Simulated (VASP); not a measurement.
# S on Cd(0001): which site?

Which site of Cd(0001) does S prefer, and what does it do to the work function?

Main program and level: VASP 6.6.1; RPBE; plane waves and PAW (Cd), in the first sound run; inputs show where later runs differ.

### 1. Starting point

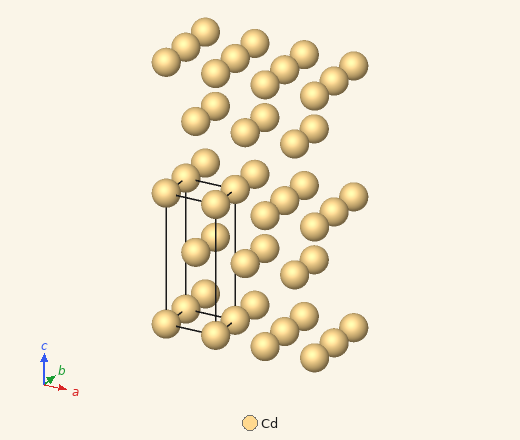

The starting structure, seen slightly off an axis (cadmium orange). 3×2×2 cells are drawn. Some periodic images of atoms are drawn too.

As a file:

```cif
data_structure
_symmetry_space_group_name_H-M 'P6_3/mmc'
_symmetry_Int_Tables_number 194
_cell_length_a 2.9800
_cell_length_b 2.9800
_cell_length_c 5.6203
_cell_angle_alpha 90.000
_cell_angle_beta 90.000
_cell_angle_gamma 120.000
_cell_volume 43.22
loop_
_atom_site_label
_atom_site_type_symbol
_atom_site_symmetry_multiplicity
_atom_site_Wyckoff_symbol
_atom_site_fract_x
_atom_site_fract_y
_atom_site_fract_z
_atom_site_occupancy
Cd1 Cd 2 d 0.33333 0.66667 0.75000 1
```

### 2. The bulk reference, job relaxation, k-mesh 15×15×7

The bulk crystal is relaxed first, so that the slabs are cut at this functional's lattice.

Input file INCAR:

```
SYSTEM = Cd
PREC = Accurate
ENCUT = 420
EDIFF = 1E-06
NELM = 120
ISMEAR = 1
SIGMA = 0.15
LREAL = .FALSE.
ALGO = Normal
GGA = RP
NBANDS = 18
LORBIT = 11
LWAVE = .FALSE.
LCHARG = .FALSE.
KPAR = 4
IBRION = 2
NSW = 30
ISIF = 3
EDIFFG = -0.01
POTIM = 0.4
```

Input file POSCAR:

```
Cd
1.0
    2.9800000000      0.0000000000      0.0000000000
   -1.4900000000      2.5807557033      0.0000000000
    0.0000000000      0.0000000000      5.6202800000
Cd
2
Direct
    0.0000000000      0.0000000000      0.0000000000
    0.3333333333      0.6666666667      0.5000000000
```

Input file KPOINTS:

```
Automatic mesh
0
Gamma
15 15 7
0 0 0
```

PAW data sets: Cd (PBE family, release 64).

Launch:

```console
> mpirun -np 4 vasp_std
```

The log of the run:

```text
[banner, memory and clock lines left out]
running    4 mpi-ranks, on    1 nodes
 distrk:  each k-point on    1 cores,    4 groups
 distr:  one band on    1 cores,    1 groups

 POSCAR found type information on POSCAR Cd
 POSCAR found :  1 types and       2 ions
|                                                                             |
|               ----> ADVICE to this user running VASP <----                  |
|                                                                             |
|     You enforced a specific xc type in the INCAR file but a different       |
|     [... a line on the potential file left out ...]
|     I HOPE YOU KNOW WHAT YOU ARE DOING!                                     |
|                                                                             |

 LDA part: xc-table for (Slater+PW92), standard interpolation
 POSCAR, INCAR and KPOINTS ok, starting setup
 FFT: planning ... GRIDC
 FFT: planning ... GRID_SOFT
 FFT: planning ... GRID
 WAVECAR not read
 entering main loop
       N       E                     dE             d eps       ncg     rms          rms(c)
DAV:   1     0.156115013135E+03    0.15612E+03   -0.12103E+04  4000   0.114E+03
DAV:   2     0.276146365887E+01   -0.15335E+03   -0.14914E+03  3996   0.323E+02
DAV:   3    -0.680663466919E+00   -0.34421E+01   -0.34370E+01  4468   0.564E+01
DAV:   4    -0.685883979629E+00   -0.52205E-02   -0.52200E-02  4308   0.198E+00
DAV:   5    -0.685899852111E+00   -0.15872E-04   -0.15872E-04  4218   0.109E-01    0.467E+00
DAV:   6    -0.625070134899E+00    0.60830E-01   -0.18898E-01  4160   0.529E+00    0.364E+00
DAV:   7    -0.627736182774E+00   -0.26660E-02   -0.33475E-02  4208   0.183E+00    0.141E+00
DAV:   8    -0.629019096491E+00   -0.12829E-02   -0.45109E-03  4226   0.840E-01    0.986E-02
DAV:   9    -0.629103128063E+00   -0.84032E-04   -0.38023E-05  4446   0.622E-02    0.355E-02
DAV:  10    -0.629158019980E+00   -0.54892E-04   -0.61334E-05  4198   0.761E-02    0.434E-03
DAV:  11    -0.629158733463E+00   -0.71348E-06   -0.71976E-08  2590   0.297E-03
   1 F= -.62915873E+00 E0= -.62904843E+00  d E =-.629159E+00
 curvature:   0.00 expect dE= 0.000E+00 dE for cont linesearch  0.000E+00
 trial: gam= 0.00000 g(F)=  0.193E-47 g(S)=  0.107E+00 ort = 0.000E+00 (trialstep = 0.100E+01)
 search vector abs. value=  0.107E+00
 bond charge predicted
       N       E                     dE             d eps       ncg     rms          rms(c)
DAV:   1    -0.245158603912E+01   -0.18224E+01   -0.34755E+01  4000   0.737E+01    0.123E+01
DAV:   2    -0.854596993117E+00    0.15970E+01   -0.36923E+00  4012   0.243E+01    0.378E+00
DAV:   3    -0.722294543715E+00    0.13230E+00   -0.19820E-01  4128   0.510E+00    0.337E+00
DAV:   4    -0.687483574415E+00    0.34811E-01   -0.23654E-02  4106   0.132E+00    0.684E-01
DAV:   5    -0.686692325103E+00    0.79125E-03   -0.16633E-03  4222   0.294E-01    0.117E-01
DAV:   6    -0.686823454042E+00   -0.13113E-03   -0.19759E-04  4194   0.121E-01    0.335E-02
DAV:   7    -0.686822846460E+00    0.60758E-06   -0.26402E-05  4314   0.621E-02    0.279E-03
DAV:   8    -0.686823030959E+00   -0.18450E-06   -0.53607E-07  2132   0.755E-03
   2 F= -.68682303E+00 E0= -.68650408E+00  d E =-.576643E-01
[...]
3 F= -.68836110E+00 E0= -.68821660E+00  d E =-.592024E-01
[...]
4 F= -.68836708E+00 E0= -.68820042E+00  d E =-.592083E-01
[...]
5 F= -.68854287E+00 E0= -.68833337E+00  d E =-.175794E-03
[...]
6 F= -.68868538E+00 E0= -.68842497E+00  d E =-.318305E-03
[...]
7 F= -.68887230E+00 E0= -.68850560E+00  d E =-.505219E-03
 curvature:  -2.55 expect dE=-0.637E-04 dE for cont linesearch -0.590E-04
 ZBRENT: increasing intervall
 opt :   8.6685  next Energy=    -0.688991 (dE=-0.624E-03)
 bond charge predicted
       N       E                     dE             d eps       ncg     rms          rms(c)
DAV:   1    -0.702802552029E+00   -0.13929E-01   -0.63090E-01  4036   0.652E+00    0.594E-01
DAV:   2    -0.693333684232E+00    0.94689E-02   -0.64986E-03  4058   0.103E+00    0.330E-01
DAV:   3    -0.689073584592E+00    0.42601E-02   -0.54359E-03  4042   0.662E-01    0.109E-01
DAV:   4    -0.689023848130E+00    0.49736E-04   -0.63086E-04  4202   0.263E-01    0.627E-02
DAV:   5    -0.689019873401E+00    0.39747E-05   -0.19916E-05  4118   0.531E-02    0.203E-02
DAV:   6    -0.689017584934E+00    0.22885E-05   -0.70314E-06  4058   0.316E-02    0.402E-03
DAV:   7    -0.689017363687E+00    0.22125E-06   -0.55873E-08  1992   0.221E-03
   8 F= -.68901736E+00 E0= -.68855857E+00  d E =-.650284E-03
 curvature:  -5.15 expect dE=-0.362E-05 dE for cont linesearch -0.248E-05
 trial: gam=-0.04607 g(F)=  0.845E-48 g(S)=  0.702E-06 ort = 0.943E-05 (trialstep = 0.257E+01)
 search vector abs. value=  0.225E-06
 reached required accuracy - stopping structural energy minimisation
```

It took 66 s on 4 MPI ranks of AMD EPYC 7R43, shared host; peak memory 0.58 GiB.

Lines that name or quote the potential files are left out of all logs, and their timing lines are given in words.

From OUTCAR (step 2):

```text
ion  position               nearest neighbor table
   1  0.000  0.000  0.000-   2 3.29   2 3.29   2 3.29   2 3.29   2 3.29   2 3.29
   2  0.333  0.667  0.500-   1 3.29   1 3.29   1 3.29   1 3.29   1 3.29   1 3.29

  LATTYP: Found a hexagonal cell.
 ALAT       =     2.9800000000
 C/A-ratio  =     1.8860000000

 Subroutine GETGRP returns: Found 24 space group operations
 (whereof 12 operations were pure point group operations)

The static configuration has the point symmetry D_3h.
 The point group associated with its full space group is D_6h.

 Found    108 irreducible k-points:

   k-points           NKPTS =    108   k-points in BZ     NKDIM =    108   number of bands    NBANDS=     18

   dimension x,y,z NGX =    20 NGY =   20 NGZ =   40
   dimension x,y,z NGXF=    40 NGYF=   40 NGZF=   80

   ENCUT  =  420.0 eV  30.87 Ry    5.56 a.u.   4.98  4.98  9.39*2*pi/ulx,y,z

   NELECT =      24.0000    total number of electrons

 k-points in reciprocal lattice and weights: Automatic mesh
   0.00000000  0.00000000  0.00000000       0.001
   0.06666667  0.00000000  0.00000000       0.004
   0.13333333  0.00000000  0.00000000       0.004
   0.20000000  0.00000000  0.00000000       0.004
   0.26666667  0.00000000  0.00000000       0.004
   0.33333333 -0.00000000  0.00000000       0.004
   0.40000000  0.00000000  0.00000000       0.004
   0.46666667  0.00000000  0.00000000       0.004
   0.06666667  0.06666667  0.00000000       0.004
[...]
0.33333333  0.26666667  0.42857143       0.015
   0.33333333  0.33333333  0.42857143       0.003

 average (electrostatic) potential at core
       1 -39.8913       2 -39.8913

 E-fermi :   2.5440

 k-point     1 :       0.0000    0.0000    0.0000
  band No.  band energies     occupation
    ...
      9      -5.9895      2.00000
     10      -5.9895      2.00000
     11      -5.7354      2.00000
     12      -0.7511      2.00000
     13      -0.1922      2.00000
     14      12.0786      0.00000
     15      16.0098      0.00000
     16      16.5930      0.00000
     17      16.6330      0.00000
     18      16.6330      0.00000

 k-point     2 :       0.0667    0.0000    0.0000
  band No.  band energies     occupation
    ...
      9      -6.0343      2.00000
     10      -5.9894      2.00000
     11      -5.6400      2.00000
     12      -0.6837      2.00000
     13      -0.0398      2.00000
     14      12.2103      0.00000
     15      14.8222      0.00000
     16      15.7784      0.00000
     17      16.0190      0.00000
     18      16.3082      0.00000

 k-point     3 :       0.1333    0.0000    0.0000
  band No.  band energies     occupation
    ...
      9      -6.1429      2.00000
     10      -5.9908      2.00000
     11      -5.3342      2.00000
     12      -0.4721      2.00000
     13       0.3982      2.00000
     14      12.3659      0.00000
     15      12.5864      0.00000
     16      14.5217      0.00000
     17      15.8090      0.00000
     18      15.8392      0.00000

  Total        0.0003253      0.0003253      0.0060142      0.0000000      0.0000000      0.0000000
  in kB        0.0109597      0.0109597      0.2026265      0.0000000      0.0000000      0.0000000
  external PRESSURE =       0.0748486 kB  Pullay stress =       0.0000000 kB

  energy-cutoff  :      420.00
  volume of cell :       47.55
      direct lattice vectors                 reciprocal lattice vectors
     3.059681292 -0.000000000  0.000000000     0.326831426  0.188696212 -0.000000000
    -1.529840646  2.649761726 -0.000000000     0.000000000  0.377392424 -0.000000000
     0.000000000  0.000000000  5.865526896     0.000000000  0.000000000  0.170487668

 POSITION                                       TOTAL-FORCE (eV/Angst)
 -----------------------------------------------------------------------------------
     -0.00000      0.00000     -0.00000         0.000000      0.000000      0.000000
     -0.00000      1.76651      2.93276         0.000000     -0.000000      0.000000
 -----------------------------------------------------------------------------------
    total drift:                                0.000000     -0.000000     -0.000000

  FREE ENERGIE OF THE ION-ELECTRON SYSTEM (eV)
  ---------------------------------------------------
  free  energy   TOTEN  =        -0.6890173637 eV

  energy  without entropy=       -0.6876409844  energy(sigma->0) =       -0.68855857

 reached required accuracy - stopping structural energy minimisation

 total charge
# of ion       s       p       d       tot
------------------------------------------
    1        0.523   0.263   9.489  10.276
    2        0.523   0.263   9.489  10.276
--------------------------------------------------
tot          1.047   0.526  18.979  20.552

[... 3 further parts left out ...]
```

CONTCAR:

```
Cd
   1.00000000000000
     3.0596812917485772   -0.0000000000000000    0.0000000000000000
    -1.5298406458742886    2.6497617261623962   -0.0000000000000000
     0.0000000000000000    0.0000000000000000    5.8655268962781326
  Cd
     2
Direct
     0.0000000000000000    0.0000000000000000    0.0000000000000000
     0.3333333332999970    0.6666666667000030    0.5000000000000000
```

The PAW data sets were made with PBE, which is usual practice but a small mismatch for other functionals. After so large a change of volume the plane waves of the start cell no longer fit, so the final stress carries a basis-set error. The run keeps the 24 symmetry operations of its start, so it cannot find a distortion of lower symmetry.

The steps of the relaxation:

```
step  energy less that of the first step (eV)  largest force (eV/Å)  pressure (GPa)  volume (Å³)
   1                                   0.0000                0.0000            5.03        43.22
   2                                  -0.0577                0.0000            0.67        46.71
   3                                  -0.0592                0.0000           -0.04        47.52
   4                                  -0.0592                0.0000            0.01        47.43
   5                                  -0.0594                0.0000           -0.01        47.45
   6                                  -0.0595                0.0000           -0.02        47.46
   7                                  -0.0597                0.0000            0.03        47.49
   8                                  -0.0599                0.0000            0.01        47.55
```

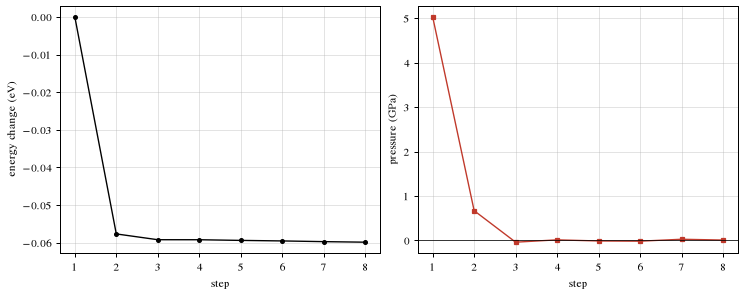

Energy and pressure along the relaxation.

```
conventional cell, symmetrised  before  after   change
                         a (Å)   2.980  3.060   +2.7 %
                         b (Å)   2.980  3.060   +2.7 %
                         c (Å)   5.620  5.866   +4.4 %
              volume (Å³/atom)   21.61  23.78  +10.0 %
```

Final coordinates:

```xyz
2
Lattice="3.0597 0.0000 0.0000 -1.5298 2.6498 0.0000 0.0000 0.0000 5.8655" Properties=species:S:1:pos:R:3 pbc="T T T"
Cd    0.0000    0.0000    0.0000
Cd    0.0000    1.7665    2.9328
```

Numbers from this step:

```
electronic cycles       : 55
electrons               : 24
free energy (TOTEN)     : -0.6890 eV
energy at zero smearing : -0.6886 eV
Fermi energy            : 2.544 eV
metallic                : yes
```

The run ended after 8 ionic steps, 0.060 eV below its first step, once forces and stress met EDIFFG = -0.01.

Energy at zero smearing: -0.68856 eV.

### 3. The bulk reference, job self-consistent run, k-mesh 17×17×8

Input file INCAR:

```
SYSTEM = Cd
PREC = Normal
ENCUT = 320
EDIFF = 1E-06
NELM = 120
ISMEAR = 1
SIGMA = 0.15
LREAL = .FALSE.
ALGO = Fast
GGA = RP
NBANDS = 18
LORBIT = 11
LWAVE = .FALSE.
LCHARG = .FALSE.
KPAR = 4
```

Input file POSCAR:

```
Cd
1.0
    3.0596812917      0.0000000000      0.0000000000
   -1.5298406459      2.6497617262      0.0000000000
    0.0000000000      0.0000000000      5.8655268963
Cd
2
Direct
    0.0000000000      0.0000000000      0.0000000000
    0.3333333333      0.6666666667      0.5000000000
```

Input file KPOINTS:

```
Automatic mesh
0
Gamma
17 17 8
0 0 0
```

Launch:

```console
> mpirun -np 4 vasp_std
```

The log of the run:

```text
[banner, memory and clock lines left out]
running    4 mpi-ranks, on    1 nodes
[...]
[... a notice as in an earlier step ...]

 LDA part: xc-table for (Slater+PW92), standard interpolation
 POSCAR, INCAR and KPOINTS ok, starting setup
[...]
entering main loop
       N       E                     dE             d eps       ncg     rms          rms(c)
DAV:   1     0.124632385990E+03    0.12463E+03   -0.10307E+04  6276   0.899E+02
DAV:   2     0.184297757971E+01   -0.12279E+03   -0.12039E+03  6142   0.283E+02
DAV:   3    -0.732029751789E+00   -0.25750E+01   -0.25713E+01  6904   0.466E+01
DAV:   4    -0.735360593842E+00   -0.33308E-02   -0.33307E-02  6444   0.148E+00
[...]
RMM:   9    -0.699870436305E+00   -0.15042E-03   -0.41621E-04  6363   0.187E-01    0.871E-02
RMM:  10    -0.699888423958E+00   -0.17988E-04   -0.11173E-04  6505   0.132E-01    0.793E-03
RMM:  11    -0.699888261014E+00    0.16294E-06   -0.37892E-06  5986   0.192E-02
   1 F= -.69988826E+00 E0= -.70043981E+00  d E =0.165465E-02
```

The job ended after 11 s (4 MPI ranks; peak memory 0.49 GiB; 41 s of CPU time).

From OUTCAR (step 3):

```text
  Total        0.3542461      0.3542461      0.1403847     -0.0000000      0.0000000     -0.0000000
  in kB       11.9350861     11.9350861      4.7297721     -0.0000000      0.0000000     -0.0000000
  external PRESSURE =       9.5333148 kB  Pullay stress =       0.0000000 kB

 POSITION                                       TOTAL-FORCE (eV/Angst)
 -----------------------------------------------------------------------------------
      0.00000      0.00000      0.00000         0.000000     -0.000000      0.000000
     -0.00000      1.76651      2.93276        -0.000000      0.000000      0.000000
 -----------------------------------------------------------------------------------
    total drift:                               -0.000000      0.000000     -0.000000

  FREE ENERGIE OF THE ION-ELECTRON SYSTEM (eV)
  ---------------------------------------------------
  free  energy   TOTEN  =        -0.6998882610 eV

  energy  without entropy=       -0.7015429159  energy(sigma->0) =       -0.70043981

[... 3 further parts left out ...]
[key lines of the parts left out:]
E-fermi :   2.5254
```

Numbers from this step:

```
electronic cycles       : 11
free energy (TOTEN)     : -0.6999 eV
energy at zero smearing : -0.7004 eV
Fermi energy            : 2.525 eV
```

Energy at zero smearing: -0.70044 eV.

The run ends at a pressure of 0.95 GPa.

(Continued in part 2 of 8.)

[Lines on the potential files, build, host, timing and source positions are cut from VASP's logs without a mark.]

[Logs are printed without paths, hosts, clocks, repeated set-up lines and the standing remarks that a program may print on its own settings, such as how far it seeks lower states.]

[Hosts, paths, dates, database ids (printed as entryN), source tags and the programs' standing remarks are cut or masked in the printed files.]

[Runs that stopped without an error message from VASP are left out.]

[In band tables of VASP the shares of atoms and orbitals are scaled to a sum of 1 inside the atoms' spheres.]
